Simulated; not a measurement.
# Zr2AlN3: from a guess to a relaxed structure, part 2 of 3

The task: take a trial cell of Zr2AlN3 to zero force and stress.

DFT PBE, scalar-relativistic, plane waves, PAW. Earlier steps stand in the parts before.

### 3 Rough relaxation on the coarse mesh

The input, input.yaml:

```yaml
crystal:
  lattice:
    - [5.50394816, 0.0, 0.0]
    - [-2.75197408, 4.76655893, 0.0]
    - [0.0, 0.0, 3.04067687]
  atoms:
    - { symbol: Zr, position: [0.33333333, 0.66666667, 0.0] }
    - { symbol: Zr, position: [0.66666667, 0.33333333, 0.0] }
    - { symbol: Al, position: [0.0, 0.0, 0.0] }
    - { symbol: "N", position: [0.5, 0.0, 0.5] }
    - { symbol: "N", position: [0.5, 0.5, 0.5] }
    - { symbol: "N", position: [0.0, 0.5, 0.5] }
basis:
  ecutwfc: 420
kpoints:
  mp_grid: { grid: [6, 6, 6] }
hamiltonian:
  xc: pbe
scf:
  occupations: { method: gaussian, width: 0.1 }
  lower_state_search: "off"
output:
  forces: true
  stress: true
  eigenvalues: true
relax:
  adjacent_minimum: "off"
  f_tol: 0.04
  max_steps: 70
  cell: { stress_tol: 0.4 }
```

Command:

```sh
dft run input.yaml --threads 1 --pin off --max-ram 2560MiB --backend cpu --events-out ev --progress --plain --runs-dir out
```

What it wrote:

```text
Warning: RAYON_NUM_THREADS=1 ignored (pool sized by the plan → 1); use --threads N
Engine: dft, x86_64-unknown-linux-gnu
Pseudopotentials: kind: paw
Pseudopotential: Zr, paw, valence charge 12, recommended cutoff 420 eV (normal), Zr.paw
Pseudopotential: Al, paw, valence charge 3, recommended cutoff 420 eV (normal), Al.paw
Pseudopotential: N, paw, valence charge 5, recommended cutoff 420 eV (normal), N.paw
Functional definition: PBE
  parameter kappa = 0.804
  parameter beta = 0.06672455060314922
  exchange = pbe_x(kappa = kappa, mu = beta*pi^2/3)
  correlation = pbe_c(beta = beta)
Crystal: 6 atoms, lattice volume = 79.772 Å³
Basis set: ecut = 420 eV, 1541 PW (Γ), exchange–correlation on 80×80×48 points (8 copies of the dense FFT grid, shifted against one another)
Bands: 27, of which v1, the nominal top of the filled ones, is band 21 counted from 1 (20 counted from 0)
Symmetry: 24 space group operations
Space group: P6/mmm (ITA 191), of the structure as read, at distance tolerance 4.3e-5 Å
k-points: 28 of 216
Non-local potential: Zr, projectors of the file, l = 0: 3, l = 1: 2, l = 2: 2, l = 3: 2
Non-local potential: Al, projectors of the file, l = 0: 2, l = 1: 2, l = 2: 1
Non-local potential: N, projectors of the file, l = 0: 2, l = 1: 2, l = 2: 1
PAW form: soft (Blöchl's): semilocal exchange-correlation on the pseudo side does not see the compensation charge
PAW one-centre angular grid: Zr, 590 points (default); XC on 64 Gauss nodes
PAW one-centre angular grid: Al, 110 points (default); XC on 64 Gauss nodes
PAW one-centre angular grid: N, 110 points (default); XC on 64 Gauss nodes
Initial density: superposition of atomic densities (neutral atoms: chi_scale 0, normalization atom), corrected by the library's trained network
Initial wavefunctions: pseudopotential atomic-orbital guess
Functional: x = pbe(κ = 0.804, μ = 0.2195149727645171), c = pbe(β = 0.06672455060314922)
SCF iter   1: F=—  HF=-10061.902455 eV  |F-HF|=—  |Δ(HF+E_count)|=         —  Δρ=6.90e-3  dr2=2.77e-2  ethr=1.77e-3  ⟨swp⟩=5.8  Hψ=3390  notcnv=0  defer=1
preconditioner: auto → Kerker (q_TF=auto, 2.452 Å⁻¹)  [metal: Δε(μ)=0.044 eV  Ē_g=8.343 eV  σ=0.100 eV  W_gap=0.24  n_scr=26 (ndim 8)  ℏωp=21.2 eV  f_vac=0.000  D(μ)=1.18/eV (n_scr^D=6)]
SCF iter   2: F=—  HF=-10061.900862 eV  |F-HF|=—  |Δ(HF+E_count)|=   1.59e-3  Δρ=3.40e-3  dr2=8.15e-3  ethr=6.59e-5  ⟨swp⟩=1.0  Hψ=982  notcnv=0  defer=1
SCF iter   3: F=—  HF=-10061.900679 eV  |F-HF|=—  |Δ(HF+E_count)|=   1.83e-4  Δρ=5.46e-4  dr2=4.58e-4  ethr=1.94e-5  ⟨swp⟩=2.0  Hψ=782  notcnv=0  defer=1
SCF iter   4: F=—  HF=-10061.900600 eV  |F-HF|=—  |Δ(HF+E_count)|=   7.86e-5  Δρ=1.42e-4  dr2=4.45e-5  ethr=1.09e-6  ⟨swp⟩=2.0  Hψ=952  notcnv=0  defer=1
SCF iter   5: F=—  HF=-10061.900585 eV  |F-HF|=—  |Δ(HF+E_count)|=   1.57e-5  Δρ=4.97e-5  dr2=2.03e-6  ethr=1.06e-7  ⟨swp⟩=2.0  Hψ=939  notcnv=0  defer=1
SCF iter   6: F=—  HF=-10061.900584 eV  |F-HF|=—  |Δ(HF+E_count)|=   1.71e-7  Δρ=1.19e-5  dr2=1.87e-7  ethr=4.83e-9  ⟨swp⟩=2.0  Hψ=1088  notcnv=0  defer=1
SCF iter   7: F=-10061.900584 eV  HF=-10061.900584 eV  |F-HF|=6.71e-10  |Δ(HF+E_count)|=   3.54e-8  Δρ=1.86e-6  dr2=2.42e-9  ethr=2.38e-10  ⟨swp⟩=7.7  Hψ=2966  notcnv=0
SCF 1 converged in 7 iterations: F = -10061.900584 eV  dr2 = 2.42e-9
relax step   1: F+E_penalty+E_count = -10061.90058435 eV  Δ(F+E_penalty+E_count) = +0.000e0 eV  max|allowed force component| = 2.313e-18 eV/Å  Δτ_max = 0.0000 Å  P = +5.760 GPa  Ω = 79.772 Å³  (7 SCF iters, dr2 threshold 1.00e-7 eV, accepted)
Crystal: 6 atoms, lattice volume = 83.977 Å³
Basis set: ecut = 420 eV, 1653 PW (Γ), exchange–correlation on 80×80×48 points (8 copies of the dense FFT grid, shifted against one another)
Initial density: handed on by an earlier stage of this run
Initial wavefunctions: those handed on with the density
iter 1 solved again at ethr=3.68e-4 eV; its pass at ethr=3.10e-3 eV (dr2=1.55e-1 eV) is discarded
SCF iter   1: F=—  HF=-10062.226113 eV  |F-HF|=—  |Δ(HF+E_count)|=         —  Δρ=9.82e-3  dr2=1.55e-1  ethr=3.68e-4  ⟨swp⟩=1.0  Hψ=4630  notcnv=0
preconditioner: auto → Kerker (q_TF=auto, 2.431 Å⁻¹)  [metal: Δε(μ)=0.074 eV  Ē_g=8.233 eV  σ=0.100 eV  W_gap=0.40  n_scr=14 (ndim 8)  ℏωp=20.7 eV  f_vac=0.000  D(μ)=1.36/eV (n_scr^D=6)]
SCF iter   2: F=—  HF=-10062.202732 eV  |F-HF|=—  |Δ(HF+E_count)|=   2.34e-2  Δρ=6.33e-3  dr2=7.61e-2  ethr=3.68e-4  ⟨swp⟩=1.0  Hψ=756  notcnv=0
SCF iter   3: F=—  HF=-10062.179919 eV  |F-HF|=—  |Δ(HF+E_count)|=   2.28e-2  Δρ=1.14e-3  dr2=1.97e-3  ethr=1.81e-4  ⟨swp⟩=2.0  Hψ=995  notcnv=0
SCF iter   4: F=—  HF=-10062.179514 eV  |F-HF|=—  |Δ(HF+E_count)|=   4.05e-4  Δρ=4.58e-4  dr2=3.19e-4  ethr=4.70e-6  ⟨swp⟩=1.6  Hψ=996  notcnv=0
SCF iter   5: F=—  HF=-10062.179463 eV  |F-HF|=—  |Δ(HF+E_count)|=   5.15e-5  Δρ=1.10e-4  dr2=2.21e-5  ethr=7.60e-7  ⟨swp⟩=2.1  Hψ=934  notcnv=0
SCF iter   6: F=-10062.179458 eV  HF=-10062.179458 eV  |F-HF|=5.62e-8  |Δ(HF+E_count)|=   4.91e-6  Δρ=2.27e-5  dr2=5.35e-7  ethr=1.43e-9  ⟨swp⟩=5.5  Hψ=3528  notcnv=0
the search or the solves at the SCF's close seem to have found levels that the self-consistency loop had missed (the run counts 2). By its estimate they hold under 1e-12 electrons; where the run keeps them, the occupations were computed again with them
SCF 2 converged in 6 iterations: F = -10062.179458 eV  dr2 = 5.35e-7
relax step   2: F+E_penalty+E_count = -10062.17945754 eV  Δ(F+E_penalty+E_count) = -2.789e-1 eV  max|allowed force component| = 5.782e-18 eV/Å  Δτ_max = 0.0000 Å  P = +1.013 GPa  Ω = 83.977 Å³  energy of the carried Pulay correction = -9.610e-3 eV  (6 SCF iters, dr2 threshold 6.00e-7 eV, accepted)
Crystal: 6 atoms, lattice volume = 83.718 Å³
iter 1 solved again at ethr=1.81e-5 eV; its pass at ethr=3.10e-3 eV (dr2=7.61e-3 eV) is discarded
SCF iter   1: F=—  HF=-10062.217624 eV  |F-HF|=—  |Δ(HF+E_count)|=         —  Δρ=2.57e-3  dr2=7.66e-3  ethr=1.81e-5  ⟨swp⟩=1.1  Hψ=4264  notcnv=0
preconditioner: auto → Kerker (q_TF=auto, 2.432 Å⁻¹)  [metal: Δε(μ)=0.072 eV  Ē_g=8.199 eV  σ=0.100 eV  W_gap=0.38  n_scr=14 (ndim 8)  ℏωp=20.7 eV  f_vac=0.000  D(μ)=1.60/eV (n_scr^D=6)]
SCF iter   2: F=—  HF=-10062.216414 eV  |F-HF|=—  |Δ(HF+E_count)|=   1.21e-3  Δρ=1.46e-3  dr2=2.83e-3  ethr=1.81e-5  ⟨swp⟩=1.0  Hψ=756  notcnv=0
SCF iter   3: F=—  HF=-10062.215651 eV  |F-HF|=—  |Δ(HF+E_count)|=   7.62e-4  Δρ=2.80e-4  dr2=1.24e-4  ethr=6.73e-6  ⟨swp⟩=1.8  Hψ=880  notcnv=0
SCF iter   4: F=—  HF=-10062.215601 eV  |F-HF|=—  |Δ(HF+E_count)|=   5.01e-5  Δρ=7.86e-5  dr2=5.01e-6  ethr=2.96e-7  ⟨swp⟩=2.0  Hψ=977  notcnv=0
iter 5 did not close the SCF: its close was put off for the readings that it lacked (scf_convergence_deferred on its scf_iter line)
SCF iter   5: F=-10062.215602 eV  HF=-10062.215602 eV  |F-HF|=5.38e-8  |Δ(HF+E_count)|=   1.24e-6  Δρ=1.68e-5  dr2=3.11e-7  ethr=1.19e-8  ⟨swp⟩=2.0  Hψ=985  notcnv=0
SCF iter   6: F=-10062.215602 eV  HF=-10062.215602 eV  |F-HF|=7.76e-9  |Δ(HF+E_count)|=   2.57e-8  Δρ=3.08e-6  dr2=1.51e-8  ethr=7.40e-10  ⟨swp⟩=2.1  Hψ=2393  notcnv=0
SCF 3 converged in 6 iterations: F = -10062.215602 eV  dr2 = 1.51e-8
relax step   3: F+E_penalty+E_count = -10062.21560229 eV  Δ(F+E_penalty+E_count) = -3.614e-2 eV  max|allowed force component| = 4.192e-18 eV/Å  Δτ_max = 0.0000 Å  P = +0.229 GPa  Ω = 83.718 Å³  energy of the carried Pulay correction = -8.899e-3 eV  (6 SCF iters, dr2 threshold 6.00e-7 eV, accepted)
Basis set: ecut = 420 eV, 1653 PW (Γ), exchange–correlation on 80×80×40 points (8 copies of the dense FFT grid, shifted against one another)
Initial wavefunctions: pseudopotential atomic-orbital guess (no wavefunctions were taken with the density)
iter 1 solved again at ethr=4.45e-8 eV; its pass at ethr=3.10e-3 eV (dr2=1.87e-5 eV) is discarded
SCF iter   1: F=—  HF=-10062.231107 eV  |F-HF|=—  |Δ(HF+E_count)|=         —  Δρ=4.18e-4  dr2=2.44e-5  ethr=4.45e-8  ⟨swp⟩=3.0  Hψ=5568  notcnv=0
preconditioner: auto → Kerker (q_TF=auto, 2.432 Å⁻¹)  [metal: Δε(μ)=0.040 eV  Ē_g=8.211 eV  σ=0.100 eV  W_gap=0.22  n_scr=14 (ndim 8)  ℏωp=20.7 eV  f_vac=0.000  D(μ)=1.57/eV (n_scr^D=6)]
SCF iter   2: F=—  HF=-10062.231158 eV  |F-HF|=—  |Δ(HF+E_count)|=   5.10e-5  Δρ=2.12e-4  dr2=4.39e-6  ethr=4.45e-8  ⟨swp⟩=2.0  Hψ=1117  notcnv=0
SCF iter   3: F=—  HF=-10062.231186 eV  |F-HF|=—  |Δ(HF+E_count)|=   2.78e-5  Δρ=2.95e-5  dr2=1.40e-7  ethr=1.05e-8  ⟨swp⟩=2.0  Hψ=1122  notcnv=0
SCF iter   4: F=—  HF=-10062.231186 eV  |F-HF|=—  |Δ(HF+E_count)|=   5.25e-7  Δρ=1.84e-6  dr2=3.87e-9  ethr=3.33e-10  ⟨swp⟩=2.0  Hψ=1120  notcnv=0
iter 5 did not close the SCF: its close was put off for the readings that it lacked (scf_convergence_deferred on its scf_iter line)
SCF iter   5: F=-10062.231186 eV  HF=-10062.231186 eV  |F-HF|=1.96e-10  |Δ(HF+E_count)|=  3.64e-11  Δρ=4.77e-7  dr2=3.18e-10  ethr=9.21e-12  ⟨swp⟩=2.3  Hψ=1002  notcnv=0
SCF iter   6: F=-10062.231186 eV  HF=-10062.231186 eV  |F-HF|=0.00e0  |Δ(HF+E_count)|=  7.64e-11  Δρ=9.22e-8  dr2=1.35e-11  ethr=1.00e-12  ⟨swp⟩=2.3  Hψ=2308  notcnv=0
SCF 4 converged in 6 iterations: F = -10062.231186 eV  dr2 = 1.35e-11
relax step   4: F+E_penalty+E_count = -10062.23118557 eV  Δ(F+E_penalty+E_count) = -1.558e-2 eV  max|allowed force component| = 4.337e-18 eV/Å  Δτ_max = 0.0000 Å  P = +0.469 GPa  Ω = 83.718 Å³  stress off target by 7.54e-1 GPa  SCF on the basis re-selected at this cell (its energy is not comparable with the rows above)  (6 SCF iters)
basis re-selected at this cell: Δ(F+E_penalty+E_count) = -1.558e-2 eV, ΔP = +0.240 GPa vs the last step (what re-selecting the basis moved, of the pressure what is left beyond the Pulay correction that the steps carried, after the strain that the cell walked since its last selection, with what the two solves' SCF thresholds leave and, on support functions, any second-order correction that the steps lacked; it is no measure of the basis error at this ecutwfc). The dense FFT grid was sized anew with the basis: this SCF ran on 40×40×20 points, the steps before it on 40×40×24, so part of this shift can come from that change (see relax.cell in the input reference). This SCF's stress stands 7.54e-1 GPa from its target on what of the cell is left free (relax.cell.stress_tol is 4.00e-1 GPa) and its largest allowed force component is 4.34e-18 eV/Å (relax.f_tol is 4.00e-2 eV/Å): not within both, so this SCF does not close the relaxation
Crystal: 6 atoms, lattice volume = 83.961 Å³
iter 1 solved again at ethr=9.80e-7 eV; its pass at ethr=3.10e-3 eV (dr2=4.12e-4 eV) is discarded
SCF iter   1: F=—  HF=-10062.231641 eV  |F-HF|=—  |Δ(HF+E_count)|=         —  Δρ=4.39e-4  dr2=3.95e-4  ethr=9.80e-7  ⟨swp⟩=2.0  Hψ=3905  notcnv=0
preconditioner: auto → Kerker (q_TF=auto, 2.431 Å⁻¹)  [metal: Δε(μ)=0.051 eV  Ē_g=8.198 eV  σ=0.100 eV  W_gap=0.28  n_scr=14 (ndim 8)  ℏωp=20.7 eV  f_vac=0.000  D(μ)=1.59/eV (n_scr^D=6)]
SCF iter   2: F=—  HF=-10062.231583 eV  |F-HF|=—  |Δ(HF+E_count)|=   5.81e-5  Δρ=2.40e-4  dr2=1.57e-4  ethr=9.39e-7  ⟨swp⟩=1.0  Hψ=756  notcnv=0
SCF iter   3: F=—  HF=-10062.231545 eV  |F-HF|=—  |Δ(HF+E_count)|=   3.86e-5  Δρ=6.16e-5  dr2=1.08e-5  ethr=3.75e-7  ⟨swp⟩=1.9  Hψ=866  notcnv=0
SCF iter   4: F=—  HF=-10062.231542 eV  |F-HF|=—  |Δ(HF+E_count)|=   3.15e-6  Δρ=2.34e-5  dr2=7.50e-7  ethr=2.58e-8  ⟨swp⟩=2.0  Hψ=917  notcnv=0
iter 5 did not close the SCF: its close was put off for the readings that it lacked (scf_convergence_deferred on its scf_iter line)
SCF iter   5: F=-10062.231541 eV  HF=-10062.231541 eV  |F-HF|=1.46e-8  |Δ(HF+E_count)|=   1.75e-7  Δρ=6.37e-6  dr2=4.42e-8  ethr=1.79e-9  ⟨swp⟩=2.0  Hψ=1016  notcnv=0
SCF iter   6: F=-10062.231541 eV  HF=-10062.231541 eV  |F-HF|=2.11e-10  |Δ(HF+E_count)|=   8.88e-9  Δρ=1.09e-6  dr2=9.55e-10  ethr=1.05e-10  ⟨swp⟩=1.9  Hψ=2218  notcnv=0
SCF 5 converged in 6 iterations: F = -10062.231541 eV  dr2 = 9.55e-10
relax step   5: F+E_penalty+E_count = -10062.23154135 eV  Δ(F+E_penalty+E_count) = -3.558e-4 eV  max|allowed force component| = 1.402e-17 eV/Å  Δτ_max = 0.0000 Å  P = +0.112 GPa  Ω = 83.961 Å³  energy of the carried Pulay correction = -5.087e-4 eV  (6 SCF iters, dr2 threshold 6.00e-7 eV, accepted)
iter 1 solved again at ethr=1.82e-8 eV; its pass at ethr=3.10e-3 eV (dr2=7.65e-6 eV) is discarded
SCF iter   1: F=—  HF=-10062.232042 eV  |F-HF|=—  |Δ(HF+E_count)|=         —  Δρ=1.60e-5  dr2=2.73e-8  ethr=1.82e-8  ⟨swp⟩=3.0  Hψ=5621  notcnv=0
preconditioner: auto → Kerker (q_TF=auto, 2.431 Å⁻¹)  [metal: Δε(μ)=0.043 eV  Ē_g=8.200 eV  σ=0.100 eV  W_gap=0.24  n_scr=14 (ndim 8)  ℏωp=20.7 eV  f_vac=0.000  D(μ)=1.57/eV (n_scr^D=6)]
SCF iter   2: F=—  HF=-10062.232036 eV  |F-HF|=—  |Δ(HF+E_count)|=   5.46e-6  Δρ=8.33e-6  dr2=6.91e-9  ethr=6.50e-11  ⟨swp⟩=2.0  Hψ=1251  notcnv=0
iter 3 did not close the SCF: its close was put off for the readings that it lacked (scf_convergence_deferred on its scf_iter line)
SCF iter   3: F=-10062.232036 eV  HF=-10062.232036 eV  |F-HF|=3.29e-10  |Δ(HF+E_count)|=   3.51e-8  Δρ=1.23e-6  dr2=5.45e-10  ethr=1.65e-11  ⟨swp⟩=2.0  Hψ=1122  notcnv=0
iter 4 did not close the SCF: its close was put off for the readings that it lacked (scf_convergence_deferred on its scf_iter line)
SCF iter   4: F=-10062.232036 eV  HF=-10062.232036 eV  |F-HF|=2.18e-11  |Δ(HF+E_count)|=  5.62e-10  Δρ=2.90e-7  dr2=3.70e-11  ethr=1.30e-12  ⟨swp⟩=2.1  Hψ=1037  notcnv=0
iter 5 did not close the SCF: its close was put off for the readings that it lacked (scf_convergence_deferred on its scf_iter line)
SCF iter   5: F=-10062.232036 eV  HF=-10062.232036 eV  |F-HF|=0.00e0  |Δ(HF+E_count)|=  3.27e-11  Δρ=6.09e-8  dr2=4.55e-12  ethr=1.00e-12  ⟨swp⟩=1.0  Hψ=756  notcnv=0
iter 6 did not close the SCF: its close was put off for the readings that it lacked (scf_convergence_deferred on its scf_iter line)
SCF iter   6: F=-10062.232036 eV  HF=-10062.232036 eV  |F-HF|=0.00e0  |Δ(HF+E_count)|=    0.00e0  Δρ=1.12e-8  dr2=2.58e-13  ethr=1.00e-12  ⟨swp⟩=1.0  Hψ=756  notcnv=0
SCF iter   7: F=-10062.232036 eV  HF=-10062.232036 eV  |F-HF|=3.64e-12  |Δ(HF+E_count)|=  3.64e-12  Δρ=3.66e-9  dr2=2.10e-14  ethr=1.00e-12  ⟨swp⟩=1.2  Hψ=1671  notcnv=0
SCF 6 converged in 7 iterations: F = -10062.232036 eV  dr2 = 2.10e-14
relax step   6: F+E_penalty+E_count = -10062.23203641 eV  Δ(F+E_penalty+E_count) = -4.951e-4 eV  max|allowed force component| = 1.465e-17 eV/Å  Δτ_max = 0.0000 Å  P = +0.115 GPa  Ω = 83.961 Å³  stress off target by 1.22e-1 GPa  SCF on the basis re-selected at this cell (its energy is not comparable with the rows above)  (7 SCF iters)
basis re-selected at this cell: Δ(F+E_penalty+E_count) = -4.951e-4 eV, ΔP = +0.002 GPa vs the last step (what re-selecting the basis moved, of the pressure what is left beyond the Pulay correction that the steps carried, after the strain that the cell walked since its last selection, with what the two solves' SCF thresholds leave and, on support functions, any second-order correction that the steps lacked; it is no measure of the basis error at this ecutwfc). This SCF's stress stands 1.22e-1 GPa from its target on what of the cell is left free (relax.cell.stress_tol is 4.00e-1 GPa) and its largest allowed force component is 1.46e-17 eV/Å (relax.f_tol is 4.00e-2 eV/Å): within both
SCF converged after 7 iterations
Free energy (F): -10062.232036 eV
Harris-Foulkes:  -10062.232036 eV  (|F-HF|=3.64e-12)
Internal energy: -10062.224196 eV  (E = F + TS)
E sigma→0 (E₀):  -10062.228116 eV
Entropy (-TS):   -0.007840 eV (-1.307 meV/atom)
Fermi energy:    10.993990 eV
--- Per-component energies (eV) ---
  E_band       = -185.276920
  E_kinetic    = 1078.259437
  E_local      = -2564.371881  (includes V_loc(G=0)·N_el)
  E_nonlocal   = 302.366816
  E_hartree    = 928.787765
  E_xc         = -544.678358
  E_vxc        = -641.630416  (∫ρ·V_xc dr)
  E_paw        = -6753.740200  (= ΣΔE_a)
  E_vpaw       = -217.476737  (= ΣTr[D̂ρ^β])
  E_aug_tail   = 0.000327  (compensation charges beyond the density's cutoff)
  E_ewald      = -2508.848102
  E_smearing   = -0.007840  (= −TS)
  E_closure    = 0.000000  (closes the sum)
  Σ components = -10062.232036   (vs F -10062.232036, Δ=0.00e0)
--- Forces (eV/Å), atoms counted from 1 ---
  atom   1  Zr     0.00000000    -0.00000000     0.00000000
  atom   2  Zr     0.00000000     0.00000000    -0.00000000
  atom   3  Al     0.00000000     0.00000000     0.00000000
  atom   4  N      0.00000000    -0.00000000    -0.00000000
  atom   5  N      0.00000000     0.00000000    -0.00000000
  atom   6  N     -0.00000000    -0.00000000     0.00000000
  max |Σ_I F_I| component: 1.73e-18 eV/Å
--- Stress (GPa, compression-positive) ---
        0.121882      -0.000000      -0.000000
       -0.000000       0.121882      -0.000000
       -0.000000      -0.000000       0.099762
  P = ⅓ Tr σ = 0.1145 GPa (1.145 kbar)
--- Band table (eV; the first three rows and the last of 28) ---
  k-point 0: bands = ["-37.3399", "-37.2799", "-15.7634", "-15.7634", "-15.3382", "-15.3382", "-14.8514", "-14.7478", "-3.3222", "-1.3691", "-1.3691", "5.2726", "5.6569", "6.4492", "6.4492", "8.4672", "8.4672", "10.0079", "10.0079", "10.6227", "10.6508", "10.6858", "13.6129", "13.6129", "14.7556", "14.7556", "15.0603"]
  k-point 1: bands = ["-37.3068", "-37.2478", "-15.6970", "-15.6970", "-15.2943", "-15.2943", "-15.2136", "-15.0635", "-2.8222", "-1.5574", "-1.5574", "5.9751", "6.1497", "6.6558", "6.6558", "8.0614", "8.0614", "9.1460", "9.1460", "9.2400", "10.8434", "12.1533", "14.3169", "14.3169", "14.3464", "14.3464", "15.4367"]
  k-point 2: bands = ["-37.2395", "-37.1829", "-15.8733", "-15.6527", "-15.5600", "-15.5600", "-15.2050", "-15.2050", "-1.9535", "-1.9535", "-1.7694", "5.9985", "6.5747", "6.5747", "7.5938", "7.5938", "7.9952", "8.6491", "8.9097", "8.9097", "11.1853", "12.7870", "12.7870", "13.1715", "15.0192", "15.5595", "15.5595"]
  k-point 27: bands = ["-37.1778", "-37.1778", "-16.0555", "-16.0555", "-15.5194", "-15.3262", "-15.3262", "-15.1281", "-2.2055", "-1.6856", "-1.6856", "6.6520", "6.6520", "7.1690", "7.3626", "7.6817", "7.6840", "7.6840", "8.3915", "10.2693", "10.2693", "12.0030", "12.3464", "12.3464", "15.2378", "16.2897", "16.2897"]
--- Relaxed structure (4 steps of the walk, 4 accepted, 2 SCFs on fresh bases) ---
  F+E_penalty+E_count = -10062.23203641 eV   max|allowed force component| = 1.465e-17 eV/Å   (the final SCF, on the basis selected at the relaxed cell)
  cell:  # Å, volume = 83.9605 Å³
    - [5.732219567308362, 1.6416240431351023e-34, 0.0]
    - [-2.866109783654181, 4.964247765359284, 1.0429243206429549e-18]
    - [0.0, 6.653008818908488e-19, 2.9505224585630114]
  atoms:
    - { symbol: Zr, position: [0.3333333333333333, 0.6666666666666666, 1.781485198558193e-33] }
    - { symbol: Zr, position: [0.6666666666666666, 0.3333333333333333, -1.7574110742533527e-33] }
    - { symbol: Al, position: [-1.3980869250438057e-34, -3.05861226991782e-34, 2.1992658336446545e-37] }
    - { symbol: N, position: [0.49999999999999994, -1.2037062152420224e-34, 0.5] }
    - { symbol: N, position: [0.49999999999999994, 0.49999999999999994, 0.5] }
    - { symbol: N, position: [-3.3504617080826654e-20, 0.49999999999999994, 0.5] }
```

Run time: 62 s. Hardware: 1 thread of Intel Xeon at 2.50GHz (Skylake/Cascade Lake), shared host; peak memory 0.41 GiB.

Step by step:

```
step  energy from step 1 (eV/cell)  largest force component (eV/Å)  pressure (GPa)  volume (Å³)
   1                        0.0000                          0.0000            5.76        79.77
   2                       -0.2789                          0.0000            1.01        83.98
   3                       -0.3150                          0.0000            0.23        83.72
   4                       -0.3306                          0.0000            0.47        83.72
   5                       -0.3310                          0.0000            0.11        83.96
   6                       -0.3315                          0.0000            0.11        83.96
```

Step 1 is the start. Steps 4, 6 each repeat the geometry before them on a plane-wave basis chosen anew, so the energy can jump there without any move.

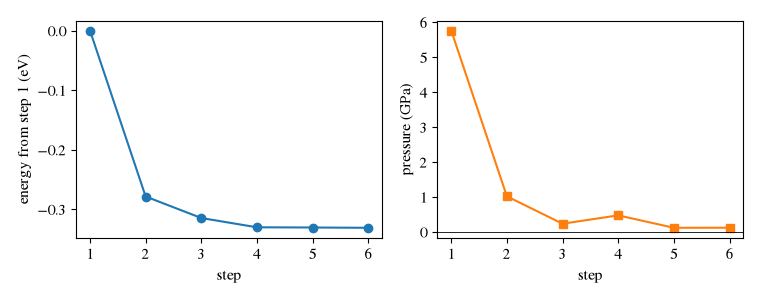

Energy and pressure along the relaxation.

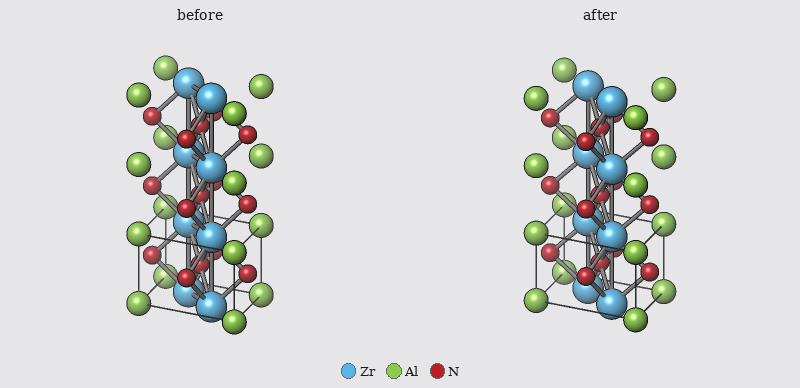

Before and after, at one scale.

|  | before | after | change |
| --- | --- | --- | --- |
| a (Å) | 5.504 | 5.732 | +4.1 % |
| b (Å) | 5.504 | 5.732 | +4.1 % |
| c (Å) | 3.041 | 2.951 | -3.0 % |
| volume (Å³/atom) | 13.30 | 13.99 | +5.3 % |
| shortest distance (Å) | 2.199 | 2.217 | +0.8 % |
| space group (0.01 Å) | P6/mmm | P6/mmm | same |

The run keeps the 24 symmetry operations of the start, so it could not have lowered the symmetry.

(Continued in part 3 of 3.)
